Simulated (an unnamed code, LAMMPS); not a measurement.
# Charge trapping in a frame of aqueous K+ and HCO3-, 4.8 mol of salt per kg of water from 300 K (204 atoms), part 2 of 3

Aim: add and remove one electron in a frame of aqueous K+ and HCO3-, 4.8 mol of salt per kg of water from 300 K (204 atoms), with atoms held and relaxed, and read trapping energy and localisation.

unnamed code; Kohn-Sham DFT, LDA, PAW (set soft_2), plane waves.

The cell: 73 O, 5 C, 121 H and 5 K. The network of contacts between molecules at the start is that of the classical potential that made the cell. The Brillouin zone is sampled at Γ only, in a cell whose shortest periodic width is 13 Å. The liquid is relaxed first.

So far. Step 2 (Single point at the start): The r.m.s. force at the start is 0.59 eV/Å. Step 3 (Relaxation): The relaxation converged after 74 steps, 16.8 eV below its start, with a largest force component of 0.032 eV/Å.

### 4. Single point at the relaxed geometry

One more single point at the end of the walk gives the fuller output and checks the residual forces.

Contents of input.yaml:

```yaml
crystal:
  lattice:
    - [12.62925, 0.0, 0.0]
    - [0.0, 12.62925, 0.0]
    - [0.0, 0.0, 12.62925]
  atoms:
    - { symbol: O, position: [0.70792, 0.1257, 0.74206] }
    - { symbol: C, position: [0.65168, 0.04387, 0.75638] }
    - { symbol: O, position: [0.55088, 0.05123, 0.7729] }
    - { symbol: O, position: [0.69483, 0.95063, 0.75365] }
    - { symbol: H, position: [0.66397, 0.22477, 0.77124] }
    - { symbol: O, position: [0.16421, 0.11859, 0.69939] }
    [... 192 atom lines left out ...]
    - { symbol: H, position: [0.7719, 0.74108, 0.62208] }
    - { symbol: K, position: [0.96869, 0.18419, 0.0652] }
    - { symbol: K, position: [0.65495, 0.35684, 0.01572] }
    - { symbol: K, position: [0.05895, 0.43607, 0.30068] }
    - { symbol: K, position: [0.89953, 0.16011, 0.61908] }
    - { symbol: K, position: [0.46569, 0.72401, 0.64241] }
kpoints:
  mp_grid: { grid: [1, 1, 1] }
hamiltonian:
  xc: lda
scf:
  occupations: { method: fixed }
output:
  forces: true
  stress: true
  populations: true
  dos:
    method: { smearing: { sigma: 0.08 } }
    de: 0.1
    projected: { site_lists: { C: [C], H: [H], K: [K], O: [O] } }
  eigenvalues: true
  write_density: true
  write_potential: true
  volumetric_format: npy
  elf: true
```

Launch:

```
dft run input.yaml --threads 4 --pin off --max-ram 8192MiB --backend cpu --events-out ev --progress --plain --runs-dir out
```

Numbers of over 12 decimals in the logs are rounded to 6 here.

Output:

```text
[...]
Crystal: 204 atoms, lattice volume = 2014.340 Å³
Basis set: ecut = 420 eV, 39223 PW (Γ)
Bands: 516, of which v1, the nominal top of the filled ones, is band 312 counted from 1 (311 counted from 0)
Symmetry: 1 space group operations
[...]
k-points: 1
[...]
SCF iter   1: F=—  HF=-51163.122804 eV  |F-HF|=—  |Δ(HF+E_count)|=         —  Δρ=8.40e-3  dr2=1.25e0  ethr=1.77e-3  ⟨swp⟩=5.0  Hψ=1840  notcnv=0  defer=201
[...]
SCF iter  11: F=-51162.689601 eV  HF=-51162.689601 eV  |F-HF|=2.76e-8  |Δ(HF+E_count)|=   9.09e-8  Δρ=6.15e-7  dr2=1.04e-8  ethr=1.60e-11  ⟨swp⟩=22.0  Hψ=5273  notcnv=0
SCF 1 converged in 11 iterations: F = -51162.689601 eV  dr2 = 1.04e-8
[...]
SCF converged after 11 iterations
Free energy (F): -51162.689601 eV
[...]
Internal energy: -51162.689601 eV  (E = F + TS)
E sigma→0 (E₀):  -51162.689601 eV
Fermi energy:    -1.333637 eV
[...]
--- Forces (eV/Å), atoms counted from 1 ---
  atom   1  O     -0.01542773     0.00788851     0.00409756
  atom   2  C      0.02313844     0.00936909    -0.01178185
  atom   3  O     -0.00358795    -0.00667774     0.00250847
  atom   4  O     -0.01255013     0.00137705     0.00725307
  atom   5  H     -0.00029752     0.02606578     0.00709473
  atom   6  O      0.00202097     0.00310188    -0.00015358
  atom   7  C      0.00069482    -0.00685256     0.00478778
  atom   8  O     -0.00143432    -0.00189071    -0.00200224
  atom   9  O     -0.00262869     0.00537252    -0.00075153
  atom  10  H     -0.00101811     0.00385162    -0.00111803
  atom  11  O      0.00214715     0.00173020    -0.00268715
  atom  12  C      0.00139077     0.00505167     0.00616761
  atom  13  O      0.00315905    -0.00446910    -0.00530532
  atom  14  O     -0.00275392    -0.00197961    -0.00393185
[...]
atom 203  K      0.00039268     0.00032462     0.00012988
  atom 204  K     -0.00188967    -0.00599225     0.00008011
  max |Σ_I F_I| component: 2.35e-4 eV/Å
--- Stress (GPa, compression-positive) ---
       -1.193937       0.128218       0.218126
        0.128218      -1.150129      -0.311187
        0.218126      -0.311187      -1.553460
  P = ⅓ Tr σ = -1.2992 GPa (-12.992 kbar)
--- Band table (eV) ---
[...]
--- Löwdin populations: 204 sites ---
  site symbol       q [e]
     0      O      6.4941
     1      C      3.3000
     2      O      6.5178
[...]
203      K      8.1665
  spilling = 0.009227 (of n_electrons = 624.000000)
```

Elapsed: 35 s, on 4 threads of Intel Xeon Platinum 8259CL at 2.50GHz (Skylake/Cascade Lake), shared host; peak memory 2.9 GiB.

Numbers from this run:

```
free energy                                      : -51162.6896 eV
free energy per atom                             : -250.7975 eV/atom
SCF cycles                                       : 11
pressure                                         : -1.299 GPa
r.m.s. force component                           : 0.00458 eV/Å
longest force                                    : 0.04014 eV/Å
Fermi energy                                     : -1.334 eV
gap (highest filled to lowest empty level) : 4.4 eV
spilling of the projection                       : 0.009227
```

Löwdin charges by element and coordination (they lack the spilled electrons, 0.028 e an atom on average):

| element | coordination | atoms | mean charge (e) | spread | least | most |
| --- | --- | --- | --- | --- | --- | --- |
| C | all | 5 | 0.700 | 0.0062 | 0.694 | 0.712 |
| H | all | 121 | 0.374 | 0.0077 | 0.357 | 0.396 |
| K | all | 5 | 0.838 | 0.0091 | 0.828 | 0.850 |
| K | 5 | 2 | 0.832 | 0.0014 | 0.831 | 0.834 |
| K | 6 | 3 | 0.842 | 0.0098 | 0.828 | 0.850 |
| O | all | 73 | -0.647 | 0.0852 | -0.790 | -0.437 |
| O | 1 | 10 | -0.499 | 0.0118 | -0.518 | -0.475 |
| O | 2 | 37 | -0.650 | 0.0632 | -0.696 | -0.437 |
| O | 3 | 24 | -0.700 | 0.0567 | -0.790 | -0.500 |
| O | 4 | 2 | -0.699 | 0.0763 | -0.775 | -0.623 |

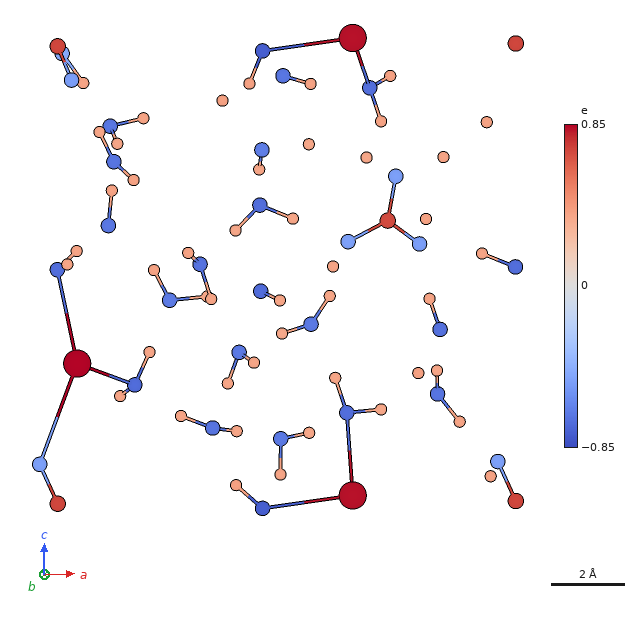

Atoms coloured by Löwdin charge. Drawn is a slice 4 Å thick, seen along the normal of the ac plane. Bonds to atoms that aren't drawn are left out.

Density of states as counts of states in windows of 1 eV (from the Fermi level), total and the larger projections:

```
from (eV)  to (eV)  total   O p   H s  O s
      -10       -9    4.0   2.4   0.6  0.4
       -9       -8    9.9   6.2   2.2  0.8
       -8       -7   42.8  29.0  11.5  0.7
       -7       -6   68.7  47.6  18.0  1.2
       -6       -5   34.8  23.8   4.3  2.8
       -5       -4   29.0  21.8   3.1  2.9
       -4       -3   45.7  37.0   3.2  4.4
       -3       -2   49.4  43.3   1.8  3.4
       -2       -1   99.7  97.4   0.4  0.3
       -1        0   52.5  51.6   0.2  0.1
        0        1    1.5   1.5   0.0  0.0
        1        4    0.0   0.0   0.0  0.0
        4        5    2.0   0.0   0.7  0.5
```

The curve was stored every 0.10 eV, coarse against its broadening of 0.08 eV, so these counts are rough.

With fixed occupations the program's Fermi level is the highest filled level; weight inside the gap is the broadening of levels at its edges.

Between -26 and -10 eV lie 176 more states.

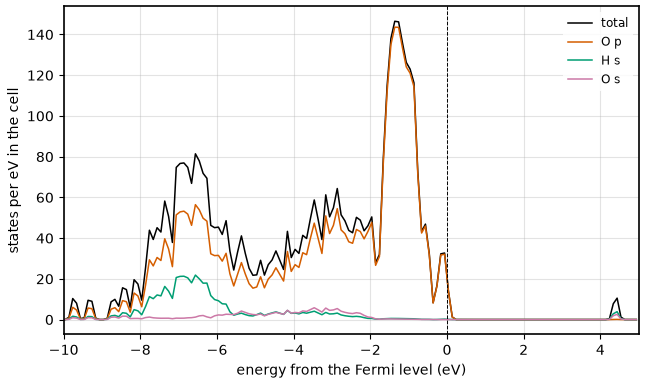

Total and projected density of states, with the broadening of the input.

The levels nearest the highest filled one (over half full), pooled over k-points and spins:

| level less the highest filled one (eV) | occupation |
| --- | --- |
| -0.462 | 2 |
| -0.255 | 2 |
| -0.153 | 2 |
| -0.124 | 2 |
| -0.0715 | 2 |
| 0 | 2 |
| 4.40 | 0 |
| 5.26 | 0 |
| 5.34 | 0 |
| 5.46 | 0 |
| 5.55 | 0 |
| 5.63 | 0 |

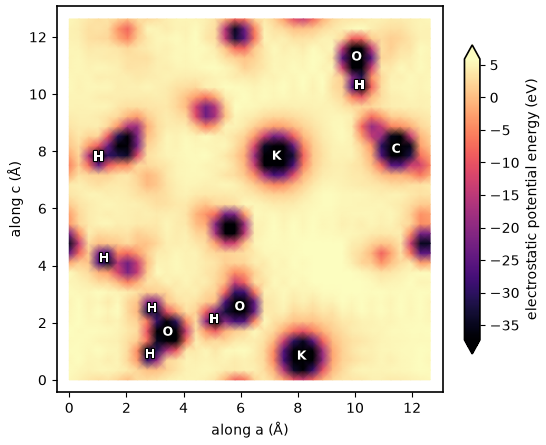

Electrostatic potential energy in the ac plane at fractional y = 0.170, with atoms of C and H and O and K within 0.2 Å of it. With pseudopotentials it is smooth inside the atoms' cores, unlike the true potential. The map starts off the cell's origin, so that atoms lie inside it.

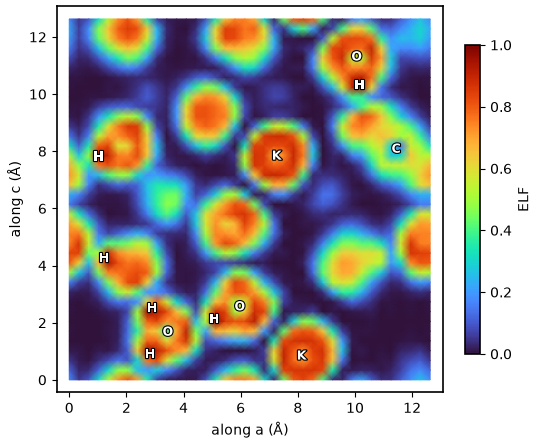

ELF in the ac plane at fractional y = 0.170, with atoms of C and H and O and K within 0.2 Å of it. It is the smooth field of the valence electrons, not physical close to the nuclei. The map starts off the cell's origin, so that atoms lie inside it.

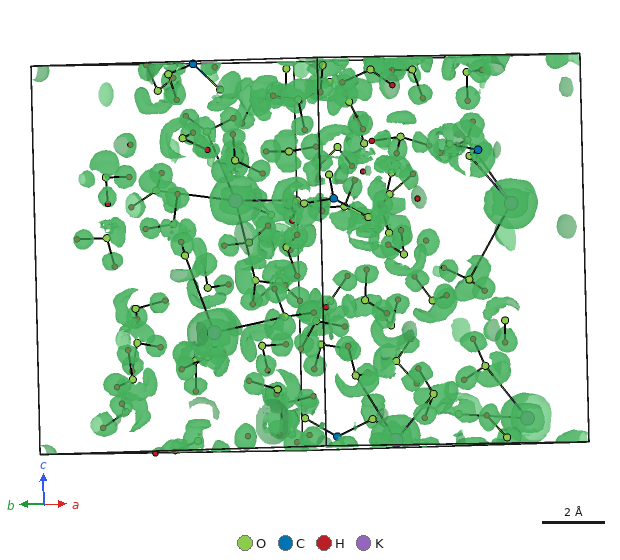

Surface of ELF = 0.85. Bonds to atoms that aren't drawn are left out.

The highest filled and lowest empty levels differ by 4.40 eV (at Γ alone); a local or semilocal functional tends to put such gaps too low. In a disordered cell it changes from sample to sample and from frame to frame. Mean Löwdin charges: C +0.70, H +0.37, K +0.84, O -0.65 e (they miss 0.92 % of the electrons, so they add up to more than the cell's charge).

### 5. An extra electron, atoms held

The electron count changes by one with the atoms held: a vertical process, on a uniform background, with spin and a narrow Fermi–Dirac smearing. Its energy against the neutral cell hangs on the program's zero of potential.

Contents of input.yaml:

```yaml
crystal:
  lattice:
    - [12.62925, 0.0, 0.0]
    - [0.0, 12.62925, 0.0]
    - [0.0, 0.0, 12.62925]
  atoms:
    [... the 204 atom lines of step 4 ...]
total_charge: -1
kpoints:
  mp_grid: { grid: [1, 1, 1] }
hamiltonian:
  xc: lda
scf:
  occupations: { method: fermi_dirac, width: 0.01 }
  lower_state_search: "off"
output:
  forces: true
  stress: true
  populations: intrinsic
  dos:
    method: { smearing: { sigma: 0.08 } }
    de: 0.1
    projected: { site_lists: { C: [C], H: [H], K: [K], O: [O] } }
  eigenvalues: true
  write_density: true
  write_potential: true
  volumetric_format: npy
magnetization:
  spin_polarized: true
  initial_magnetization: 1
```

Output:

```text
[...]
Crystal: 204 atoms, lattice volume = 2014.340 Å³
Basis set: ecut = 420 eV, 39223 PW (Γ)
Bands: 517, of which v1, the nominal top of the filled ones, is band 313 counted from 1 (312 counted from 0)
Symmetry: 1 space group operations
[...]
k-points: 1
[... 12 lines on functional and potentials left out ...]
Starting moments: Σ|m| = 1 μB on 204 of 204 sites
[...]
SCF iter   1: F=—  HF=-51231.753853 eV  |F-HF|=—  |Δ(HF+E_count)|=         —  Δρ=4.81e-2 (↑4.80e-2 ↓4.81e-2)  dr2=1.96e2  dr2_m=4.25e-2  M=1.000 μB ∫|m|=1.021 μB  β_m=1.00  ethr=3.10e-3  ⟨swp⟩=8.0  Hψ=4696  notcnv=0  defer=318
[...]
spin=Collinear: Resta preconditioning applied to the charge; magnetization (m = ρ↑ − ρ↓) channel mixes plain (no charge-response kernel on spin).
SCF iter   2: F=—  HF=-51182.418089 eV  |F-HF|=—  |Δ(HF+E_count)|=         —  Δρ=2.45e-2 (↑2.44e-2 ↓2.45e-2)  dr2=5.86e1  dr2_m=3.77e-3  M=1.000 μB ∫|m|=1.016 μB  β_m=0.30  ethr=3.10e-3  ⟨swp⟩=3.0  Hψ=1831  notcnv=0  defer=400
[...]
SCF iter   7: F=—  HF=-51159.651781 eV  |F-HF|=—  |Δ(HF+E_count)|=   3.40e-3  Δρ=5.00e-4 (↑5.00e-4 ↓4.96e-4)  dr2=1.27e-2  dr2_m=1.31e-3  M=0.625 μB ∫|m|=0.643 μB  β_m=0.30  ethr=1.60e-5  ⟨swp⟩=4.5  Hψ=1305  notcnv=0  defer=393
[...]
spin-set hold released at iteration 7 (site moments contracting): the magnetisation degrees of freedom join the quasi-Newton model from the next iteration; the mixer history was flushed
SCF iter   8: F=—  HF=-51159.655626 eV  |F-HF|=—  |Δ(HF+E_count)|=   3.84e-3  Δρ=3.49e-4 (↑3.45e-4 ↓3.49e-4)  dr2=6.57e-3  dr2_m=6.56e-4  M=0.632 μB ∫|m|=0.647 μB  β_m=0.62  ethr=2.03e-6  ⟨swp⟩=2.0  Hψ=1099  notcnv=0  defer=393
SCF iter   9: F=—  HF=-51159.662159 eV  |F-HF|=—  |Δ(HF+E_count)|=   6.53e-3  Δρ=1.10e-4 (↑1.10e-4 ↓1.07e-4)  dr2=1.13e-3  dr2_m=9.78e-6  M=0.655 μB ∫|m|=0.668 μB  β_m=0.61  ethr=1.05e-6  ⟨swp⟩=3.5  Hψ=1289  notcnv=0  defer=393
[...]
SCF iter  17: F=-51159.663274 eV  HF=-51159.663274 eV  |F-HF|=1.47e-8  |Δ(HF+E_count)|=   8.20e-8  Δρ=4.07e-7 (↑4.07e-7 ↓3.87e-7)  dr2=2.79e-9  dr2_m=2.23e-9  M=0.704 μB ∫|m|=0.718 μB  β_m=0.85  ethr=3.30e-12  ⟨swp⟩=6.0  Hψ=4796  notcnv=0
SCF iter  18: F=-51159.663274 eV  HF=-51159.663274 eV  |F-HF|=3.16e-9  |Δ(HF+E_count)|=   3.31e-8  Δρ=2.34e-7 (↑2.34e-7 ↓2.34e-7)  dr2=1.82e-9  dr2_m=5.82e-10  M=0.704 μB ∫|m|=0.719 μB  ethr=1.00e-12  ⟨swp⟩=6.0  Hψ=4545  notcnv=0
SCF 1 converged in 18 iterations: F = -51159.663274 eV  dr2 = 1.82e-9
[...]
SCF converged after 18 iterations
Magnetization: 0.7045 μB (312.8522 up, 312.1478 down)
Absolute magnetization: 0.7202 μB (∫|ρ↑−ρ↓|, with the PAW one-centre terms)
[...]
Per-site moments (μB) at R_I (Å): [(0.000533731, 0.522625), (0.000155986, 0.522625), (0.000903313, 0.533509), (0.00107869, 0.535423), (5.1280812295888434e-5, 0.446977), [...]
Free energy (F): -51159.663274 eV
[...]
Internal energy: -51159.654897 eV  (E = F + TS)
E sigma→0 (E₀):  -51159.659086 eV
Entropy (-TS):   -0.008376 eV (-0.041 meV/atom)
Fermi energy:    3.015511 eV
[...]
Σ components = -51159.663274   (vs F -51159.663274, Δ=0.00e0)
--- Forces (eV/Å), atoms counted from 1 ---
  atom   1  O     -0.00673445     0.04853629     0.00595210
  atom   2  C      0.05825232    -0.05248944    -0.01374688
  atom   3  O     -0.03203141     0.01937382     0.01378026
  atom   4  O     -0.03096253     0.05371492     0.02079810
[...]
atom 204  K      0.01115075     0.00308136     0.00188716
  max |Σ_I F_I| component: 1.35e-4 eV/Å
--- Stress (GPa, compression-positive) ---
       -1.103863       0.122533       0.213109
        0.122533      -1.052070      -0.295750
        0.213109      -0.295750      -1.443862
  P = ⅓ Tr σ = -1.1999 GPa (-11.999 kbar)
--- Band table (eV) ---
[...]
--- intrinsic populations: 204 sites ---
  site symbol       q [e]    m [muB]
     0      O      6.5628     0.0015
     1      C      3.3462     0.0009
     2      O      6.5785     0.0018
[...]
203      K      8.2809     0.0816
  spilling = 0.000000 (of n_electrons = 625.000000)
```

It took 98 s on 4 threads; peak memory 5 GiB.

An extra electron, atoms held: the energy stands 3.03 eV above that of the reference, with a moment of 0.70 μB.

The levels nearest the highest filled one (over half full), pooled over k-points and spins:

```
level less the highest filled one (eV)  occupation
                                 -4.45           1
                                 -4.35           1
                                 -4.35           1
                                     0       0.852
                                 0.035       0.148
                                 0.937           0
                                 0.955           0
                                  1.01           0
```

### 6. An extra electron, atoms relaxed

The atoms now respond to the charge; the energy gained comes from screening by the atoms, from trapping if the charge localises, and from any strain left in the reference.

input.yaml, the sections that differ from step 5:

```yaml
output:
  forces: true
relax:
  f_tol: 0.05
  max_steps: 90
# crystal, total_charge, kpoints, hamiltonian, scf, magnetization: as in step 5
```

Output:

```text
[...]
Crystal: 204 atoms, lattice volume = 2014.340 Å³
Basis set: ecut = 420 eV, 39223 PW (Γ)
Bands: 517, of which v1, the nominal top of the filled ones, is band 313 counted from 1 (312 counted from 0)
Symmetry: 1 space group operations
[...]
k-points: 1
[... 12 lines on functional and potentials left out ...]
Starting moments: Σ|m| = 1 μB on 204 of 204 sites
[...]
SCF iter   1: F=—  HF=-51231.753850 eV  |F-HF|=—  |Δ(HF+E_count)|=         —  Δρ=4.81e-2 (↑4.80e-2 ↓4.81e-2)  dr2=1.96e2  dr2_m=4.25e-2  M=1.000 μB ∫|m|=1.021 μB  β_m=1.00  ethr=3.10e-3  ⟨swp⟩=8.0  Hψ=4696  notcnv=0  defer=318
[...]
SCF iter  13: F=-51159.663272 eV  HF=-51159.663271 eV  |F-HF|=1.23e-6  |Δ(HF+E_count)|=   7.62e-6  Δρ=4.15e-6 (↑3.61e-6 ↓4.15e-6)  dr2=9.27e-7  dr2_m=1.02e-7  M=0.692 μB ∫|m|=0.706 μB  ethr=7.21e-10  ⟨swp⟩=1.0  Hψ=2314  notcnv=0
SCF 1 converged in 13 iterations: F = -51159.663272 eV  dr2 = 9.27e-7
[...]
relax step   1: F+E_penalty+E_count = -51159.66327226 eV  Δ(F+E_penalty+E_count) = +0.000e0 eV  max|allowed force component| = 6.788e-2 eV/Å  Δτ_max = 0.0000 Å  (13 SCF iters, dr2 threshold 6.25e-5 eV, accepted)
[...]
relax step   2: F+E_penalty+E_count = -51159.66814174 eV  Δ(F+E_penalty+E_count) = -4.869e-3 eV  max|allowed force component| = 5.675e-2 eV/Å  Δτ_max = 0.0276 Å  (11 SCF iters, accepted)
[...]
relax step   3: F+E_penalty+E_count = -51159.66986644 eV  Δ(F+E_penalty+E_count) = -1.725e-3 eV  max|allowed force component| = 6.473e-2 eV/Å  Δτ_max = 0.0151 Å  (8 SCF iters, accepted)
[...]
relax step   4: F+E_penalty+E_count = -51159.65326930 eV  Δ(F+E_penalty+E_count) = +1.660e-2 eV  max|allowed force component| = 1.093e-1 eV/Å  Δτ_max = 0.0611 Å  (7 SCF iters, dr2 threshold 2.93e-6 eV, rejected (line search))
[...]
relax step   5: F+E_penalty+E_count = -51159.67128741 eV  Δ(F+E_penalty+E_count) = -1.421e-3 eV  max|allowed force component| = 2.536e-2 eV/Å  Δτ_max = 0.0197 Å  (9 SCF iters, accepted)
SCF converged after 9 iterations
Magnetization: 0.7171 μB (312.8586 up, 312.1414 down)
Absolute magnetization: 0.7336 μB (∫|ρ↑−ρ↓|, with the PAW one-centre terms)
[...]
Per-site moments (μB) at R_I (Å): [(0.000533923, 0.522808), (0.000159347, 0.522808), (0.000889665, 0.533941), (0.00113436, 0.534904), (5.194302120522122e-5, 0.446994), [...]
Free energy (F): -51159.671287 eV
[...]
Internal energy: -51159.663137 eV  (E = F + TS)
E sigma→0 (E₀):  -51159.667212 eV
Entropy (-TS):   -0.008151 eV (-0.040 meV/atom)
Fermi energy:    3.001475 eV
[...]
--- Forces (eV/Å), atoms counted from 1 ---
  atom   1  O      0.00180618     0.00127206    -0.00626987
  atom   2  C      0.00705158    -0.02061925     0.01140780
  atom   3  O     -0.00690201     0.00365218    -0.00317562
  atom   4  O     -0.00016932     0.00635616    -0.00564568
  atom   5  H     -0.00191657    -0.00064480    -0.00108795
  atom   6  O      0.00438694     0.00363975    -0.00051680
  atom   7  C     -0.00157472    -0.01280978     0.00127950
  atom   8  O     -0.00309200    -0.00074514     0.00084663
  atom   9  O     -0.00222254     0.00365798    -0.00248320
  atom  10  H      0.00071817     0.00364631    -0.00090354
  atom  11  O      0.00354402    -0.00322170     0.00044171
  atom  12  C     -0.00189127     0.00853405    -0.00292819
  atom  13  O      0.00222576    -0.00196833    -0.00134458
  atom  14  O      0.00216072    -0.00110144     0.00239744
[...]
atom 203  K     -0.00121470    -0.00381815    -0.00235415
  atom 204  K      0.00058132    -0.00240151     0.00151509
  max |Σ_I F_I| component: 1.37e-4 eV/Å
--- Relaxed structure (5 steps of the walk, 4 accepted, 0 SCFs on fresh bases) ---
  F+E_penalty+E_count = -51159.67128741 eV   max|allowed force component| = 2.536e-2 eV/Å
  atoms:
    - { symbol: O, position: [0.707680, 0.126811, 0.742333] }
    - { symbol: C, position: [0.651753, 0.044712, 0.756583] }
    - { symbol: O, position: [0.550821, 0.051803, 0.772931] }
    - { symbol: O, position: [0.695087, 0.951659, 0.754112] }
[...]
- { symbol: K, position: [0.466196, 0.723888, 0.642414] }
```

The job ended after 2.8 min (4 threads; peak memory 4.8 GiB; 11 min of CPU time).

The relaxation converged after 5 steps, 0.00801 eV below its start, with a largest force component of 0.025 eV/Å.

An extra electron, atoms relaxed: the energy stands 3.02 eV above that of the reference, with a moment of 0.72 μB.

[end of part 2 of 3]

[Logs are printed without paths, hosts, clocks, repeated set-up lines and the standing remarks that a program may print on its own settings, such as how far it seeks lower states.]

[Hosts, paths, dates, database ids (printed as entryN), source tags and the programs' standing remarks are cut or masked in the printed files.]
